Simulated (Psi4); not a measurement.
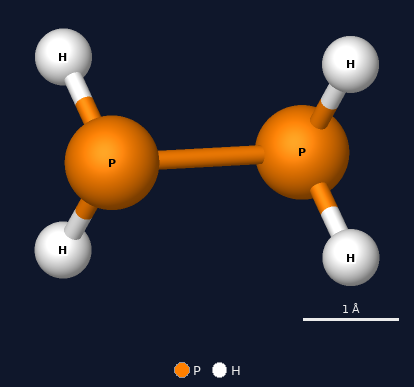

**Figure 1.** The input geometry (ball-and-stick view, seen on its broad side). Bond lengths as drawn: H–P 1.42 Å and P–P 2.23 Å.

## Run report: P₂H₄ (charge +1), single-point calculation

P₂H₄, charge +1, multiplicity 2, computed with HF/cc-pwCVTZ, UHF (Psi4 1.11).

The geometry is that of the parent species in another charge or spin state. The geometry comes from this level: PBE0-D4/def2-TZVP.

**Input (calc.in)**
```
memory 1600 MB

molecule {
  1 2
  P      0.365100    -1.048800    -0.082300
  P     -0.365200     1.049100     0.078100
  H     -0.497000    -1.521600     0.945000
  H     -0.572100    -1.392900    -1.094900
  H      0.502800     1.524600    -0.942900
  H      0.566400     1.389600     1.097000
  symmetry c1
}

set {
  reference uhf
  puream true
  scf_type df
  maxiter 100
}

energy_value, wavefunction = energy("hf/cc-pwCVTZ", return_wfn=True)
```

Run as:
```bash
psi4 -n 1 calc.in calc.out
```

**Output**
```
Psi4 1.11 release

   => Loading Basis Set <=

    Name: CC-PWCVTZ
    Role: ORBITAL
    Keyword: BASIS

         ---------------------------------------------------------
                                   SCF
                              UHF Reference
                        1 Threads,   1525 MiB Core
         ---------------------------------------------------------

  ==> Geometry <==

    Molecular point group: c1
    Full point group: C1

    Geometry (in Angstrom), charge = 1, multiplicity = 2:

       Center              X                  Y                   Z               Mass
    ------------   -----------------  -----------------  -----------------  -----------------
         P            0.365145417507    -1.048936252521    -0.080392464712    30.973761998420
         P           -0.365154582493     1.048963747479     0.080007535288    30.973761998420
         H           -0.496954582493    -1.521736252521     0.946907535288     1.007825032230
         H           -0.572054582493    -1.393036252521    -1.092992464712     1.007825032230
         H            0.502845417507     1.524463747479    -0.940992464712     1.007825032230
         H            0.566445417507     1.389463747479     1.098907535288     1.007825032230

  Running in c1 symmetry.

  Rotational constants: A =      2.15258  B =      0.19476  C =      0.19342 [cm^-1]
  Rotational constants: A =  64532.86850  B =   5838.88252  C =   5798.62070 [MHz]
  Nuclear repulsion =   88.619053933149516

  Charge       = 1
  Multiplicity = 2
  Electrons    = 33
  Nalpha       = 17
  Nbeta        = 16

  ==> Algorithm <==

  SCF Algorithm Type is DF.
  DIIS enabled.
  MOM disabled.
  Fractional occupation disabled.
  Guess Type is SAD.
  Energy threshold   = 1.00e-06
  Density threshold  = 1.00e-06
  Integral threshold = 1.00e-12

  ==> Primary Basis <==

  Basis Set: CC-PWCVTZ
    Blend: CC-PWCVTZ
    Number of shells: 62
    Number of basis functions: 174
    Number of Cartesian functions: 198
    Spherical Harmonics?: true
    Max angular momentum: 3

   => Loading Basis Set <=

    Name: (CC-PWCVTZ AUX)
    Role: JKFIT
    Keyword: DF_BASIS_SCF

  ==> Integral Setup <==

  DFHelper Memory: AOs need 0.088 GiB; user supplied 1.118 GiB.
  SCF_SUBTYPE=INCORE selected. In-core MEM_DF algorithm will be used.
  Using in-core AOs.

  ==> MemDFJK: Density-Fitted J/K Matrices <==

    J tasked:                   Yes
    K tasked:                   Yes
    wK tasked:                   No
    Memory [MiB]:              1144
    Algorithm:                 Core
    Schwarz Cutoff:           1E-12
    Mask sparsity (%):       1.7506
    Fitting Condition:        1E-10

   => Auxiliary Basis Set <=

  Basis Set: (CC-PWCVTZ AUX)
    Blend: CC-PVTZ-JKFIT
    Number of shells: 114
    Number of basis functions: 362
    Number of Cartesian functions: 430
    Spherical Harmonics?: true
    Max angular momentum: 4

  Minimum eigenvalue in the overlap matrix is 1.5261648924E-03.
  Reciprocal condition number of the overlap matrix is 2.7512933903E-04.
    Using symmetric orthogonalization.

  ==> Pre-Iterations <==

  SCF Guess: Superposition of Atomic Densities via on-the-fly atomic UHF (no occupation information).

   -------------------------
    Irrep   Nso     Nmo
   -------------------------
     A        174     174
   -------------------------
    Total     174     174
   -------------------------

  ==> Iterations <==

                           Total Energy        Delta E     RMS |[F,P]|

   @DF-UHF iter SAD:  -683.37001366415382   -6.83370e+02   0.00000e+00
   @DF-UHF iter   1:  -683.45658729394609   -8.65736e-02   1.76354e-03 DIIS/ADIIS
   @DF-UHF iter   2:  -683.51226092137028   -5.56736e-02   5.02846e-04 DIIS/ADIIS
   @DF-UHF iter   3:  -683.52124569106650   -8.98477e-03   2.32418e-04 DIIS/ADIIS
   @DF-UHF iter   4:  -683.52546751108923   -4.22182e-03   1.24149e-04 DIIS/ADIIS
   @DF-UHF iter   5:  -683.52705126457624   -1.58375e-03   7.41613e-05 DIIS
   @DF-UHF iter   6:  -683.52780197140578   -7.50707e-04   3.42244e-05 DIIS
   @DF-UHF iter   7:  -683.52797178120045   -1.69810e-04   1.12653e-05 DIIS
   @DF-UHF iter   8:  -683.52798450720400   -1.27260e-05   4.06586e-06 DIIS
   @DF-UHF iter   9:  -683.52798643839969   -1.93120e-06   1.77308e-06 DIIS
   @DF-UHF iter  10:  -683.52798678741192   -3.49012e-07   8.52529e-07 DIIS
  Energy and wave function converged.

  ==> Post-Iterations <==

   @Spin Contamination Metric:   8.929653540E-02
   @S^2 Expected:                7.500000000E-01
   @S^2 Observed:                8.392965354E-01
   @S   Expected:                5.000000000E-01
   @S   Observed:                5.000000000E-01

    Orbital Energies [Eh]
    ---------------------

    Alpha Occupied:

       1A    -80.225283     2A    -80.225281     3A     -7.765354
       4A     -7.765200     5A     -5.666654     6A     -5.666349
       7A     -5.656554     8A     -5.656518     9A     -5.654833
      10A     -5.654710    11A     -1.160604    12A     -1.036892
      13A     -0.787059    14A     -0.731770    15A     -0.719070
      16A     -0.700306    17A     -0.643561

    Alpha Virtual:

      18A     -0.115713    19A     -0.079750    20A     -0.078501
      21A     -0.055852    22A     -0.012703    23A      0.078672
      24A      0.092863    25A      0.097036    26A      0.106891
      27A      0.122478    28A      0.137826    29A      0.143510
      30A      0.192367    31A      0.212688    32A      0.232812
      33A      0.268145    34A      0.295695    35A      0.319612
      36A      0.364680    37A      0.373496    38A      0.410892
      39A      0.416985    40A      0.455226    41A      0.515005
      42A      0.540299    43A      0.545859    44A      0.667317
      45A      0.705709    46A      0.806436    47A      0.823462
      48A      0.859459    49A      0.867385    50A      0.899349
      51A      0.906759    52A      0.941691    53A      1.001668
      54A      1.064669    55A      1.112636    56A      1.147946
      57A      1.174336    58A      1.214463    59A      1.245635
      60A      1.250309    61A      1.309397    62A      1.326567
      63A      1.350653    64A      1.376950    65A      1.384672
      66A      1.397822    67A      1.457399    68A      1.513707
      69A      1.536510    70A      1.537614    71A      1.551794
      72A      1.644039    73A      1.680817    74A      1.687880
      75A      1.729434    76A      1.756635    77A      1.793139
      78A      1.829739    79A      1.835114    80A      1.885296
      81A      2.034805    82A      2.038086    83A      2.087205
      84A      2.293994    85A      2.330795    86A      2.394496
      87A      2.461630    88A      2.669225    89A      2.709963
      90A      2.839177    91A      2.904079    92A      3.031163
      93A      3.257508    94A      3.257744    95A      3.287782
      96A      3.349912    97A      3.379258    98A      3.389633
      99A      3.428886   100A      3.464423   101A      3.620843
     102A      3.639399   103A      3.668822   104A      3.701287
     105A      3.725731   106A      3.748232   107A      3.750741
     108A      3.758504   109A      3.940365   110A      3.950162
     111A      3.953150   112A      3.981565   113A      3.989917
     114A      4.051935   115A      4.075004   116A      4.099673
     117A      4.116102   118A      4.127013   119A      4.183001
     120A      4.191999   121A      4.595744   122A      4.606846
     123A      4.633849   124A      4.652141   125A      5.042728
     126A      5.051642   127A      5.113552   128A      5.124620
     129A      5.250508   130A      5.251493   131A      5.486570
     132A      5.578177   133A      6.190850   134A      6.191068
     135A      6.849290   136A      6.906442   137A      6.913065
     138A      6.935841   139A      6.987326   140A      7.066743
     141A      7.078186   142A      7.080898   143A      7.138832
     144A      7.166919   145A      7.189533   146A      7.203413
     147A      7.279245   148A      7.302667   149A      8.848111
     150A      8.901536   151A      9.083950   152A      9.095538
     153A      9.201738   154A      9.327170   155A     10.227875
     156A     10.422477   157A     21.527066   158A     21.531170
     159A     21.548219   160A     21.565161   161A     21.566334
     162A     21.566861   163A     21.693408   164A     21.773697
     165A     21.977871   166A     21.991655   167A     35.874110
     168A     35.952128   169A     36.017467   170A     36.094905
     171A     36.140368   172A     36.319316   173A     59.784661
     174A     60.140952

    Beta Occupied:

       1A    -80.220708     2A    -80.220706     3A     -7.759998
       4A     -7.759879     5A     -5.655436     6A     -5.655287
       7A     -5.654056     8A     -5.654035     9A     -5.644395
      10A     -5.644129    11A     -1.129237    12A     -0.992583
      13A     -0.780255    14A     -0.723474    15A     -0.697497
      16A     -0.636213

    Beta Virtual:

      17A     -0.264032    18A     -0.075626    19A     -0.070058
      20A     -0.066966    21A     -0.051808    22A     -0.003077
      23A      0.092773    24A      0.093533    25A      0.126826
      26A      0.130788    27A      0.141765    28A      0.141982
      29A      0.176031    30A      0.217103    31A      0.225226
      32A      0.246073    33A      0.270451    34A      0.312003
      35A      0.330095    36A      0.378109    37A      0.386396
      38A      0.428580    39A      0.451566    40A      0.462080
      41A      0.525097    42A      0.542944    43A      0.555519
      44A      0.687480    45A      0.721029    46A      0.810315
      47A      0.826620    48A      0.861444    49A      0.873132
      50A      0.906528    51A      0.917968    52A      0.946753
      53A      1.010971    54A      1.064694    55A      1.128840
      56A      1.157841    57A      1.191515    58A      1.214548
      59A      1.253827    60A      1.259630    61A      1.320143
      62A      1.338152    63A      1.365825    64A      1.395283
      65A      1.399764    66A      1.410023    67A      1.469479
      68A      1.526525    69A      1.540245    70A      1.541577
      71A      1.559956    72A      1.648766    73A      1.689567
      74A      1.704633    75A      1.739534    76A      1.764368
      77A      1.809451    78A      1.845200    79A      1.846198
      80A      1.913515    81A      2.048014    82A      2.053901
      83A      2.099667    84A      2.299089    85A      2.335183
      86A      2.400270    87A      2.469340    88A      2.672299
      89A      2.713849    90A      2.841932    91A      2.906904
      92A      3.038045    93A      3.259498    94A      3.259558
      95A      3.290423    96A      3.352689    97A      3.382169
      98A      3.392145    99A      3.431234   100A      3.466867
     101A      3.622063   102A      3.640428   103A      3.672183
     104A      3.704504   105A      3.728402   106A      3.750840
     107A      3.753827   108A      3.760895   109A      3.942196
     110A      3.953472   111A      3.956048   112A      3.983799
     113A      3.992471   114A      4.053405   115A      4.076569
     116A      4.101385   117A      4.117951   118A      4.128643
     119A      4.184730   120A      4.194353   121A      4.597959
     122A      4.608289   123A      4.635623   124A      4.654439
     125A      5.048175   126A      5.056718   127A      5.119234
     128A      5.129010   129A      5.251814   130A      5.253836
     131A      5.493154   132A      5.583044   133A      6.193275
     134A      6.194065   135A      6.852243   136A      6.908532
     137A      6.915409   138A      6.940028   139A      6.988692
     140A      7.067883   141A      7.082229   142A      7.082773
     143A      7.140595   144A      7.169138   145A      7.193074
     146A      7.205609   147A      7.281612   148A      7.305276
     149A      8.865007   150A      8.914529   151A      9.085952
     152A      9.096527   153A      9.203524   154A      9.333832
     155A     10.232118   156A     10.425143   157A     21.532291
     158A     21.536920   159A     21.551802   160A     21.568158
     161A     21.571292   162A     21.571723   163A     21.700027
     164A     21.779819   165A     21.980004   166A     21.993563
     167A     35.882840   168A     35.958121   169A     36.019012
     170A     36.096676   171A     36.141865   172A     36.323892
     173A     59.788185   174A     60.144430

    Final Occupation by Irrep:
              A
    DOCC [    16 ]
    SOCC [     1 ]
    NA   [    17 ]
    NB   [    16 ]

  @DF-UHF Final Energy:  -683.52798678741192

   => Energetics <=

    Nuclear Repulsion Energy =             88.6190539331495160
    One-Electron Energy =               -1113.7501556989006986
    Two-Electron Energy =                 341.6031149783394198
    Total Energy =                       -683.5279867874119191

  UHF NO Occupations:
  HONO-2 :   15  A 1.9981823
  HONO-1 :   16  A 1.9570253
  HONO-0 :   17  A 1.0000000
  LUNO+0 :   18  A 0.0429747
  LUNO+1 :   19  A 0.0018177
  LUNO+2 :   20  A 0.0003737
  LUNO+3 :   21  A 0.0001812

Computation Completed

Properties will be evaluated at   0.000000,   0.000000,   0.000000 [a0]

Properties computed using the SCF density matrix

 Multipole Moments:

 ------------------------------------------------------------------------------------
     Multipole            Electronic (a.u.)      Nuclear  (a.u.)        Total (a.u.)
 ------------------------------------------------------------------------------------

 L = 1.  Multiply by 2.5417464519 to convert [e a0] to [Debye]
 Dipole X            :         -0.0002588            0.0002725            0.0000137
 Dipole Y            :          0.0008051           -0.0008175           -0.0000124
 Dipole Z            :         -0.0104332            0.0114446            0.0010114
 Magnitude           :                                                    0.0010116

 ------------------------------------------------------------------------------------

	total time  =          3 seconds =       0.05 minutes

    Psi4 run time: 0:00:02.31
```

**Results in brief**

| quantity | value |
| --- | --- |
| outcome | converged |
| total energy | −683.527987 hartree |
| basis functions | 174 |
| ⟨S²⟩ | 0.839 |
| hardware | 1 thread of Intel Xeon (Granite Rapids), 16 GiB of memory available, shared host |
| wall time | 3.3 s |
| peak memory | 0.35 GiB |

**Remarks**

⟨S²⟩ is 0.84 against 0.75 for a pure state: the solution is spin-contaminated.
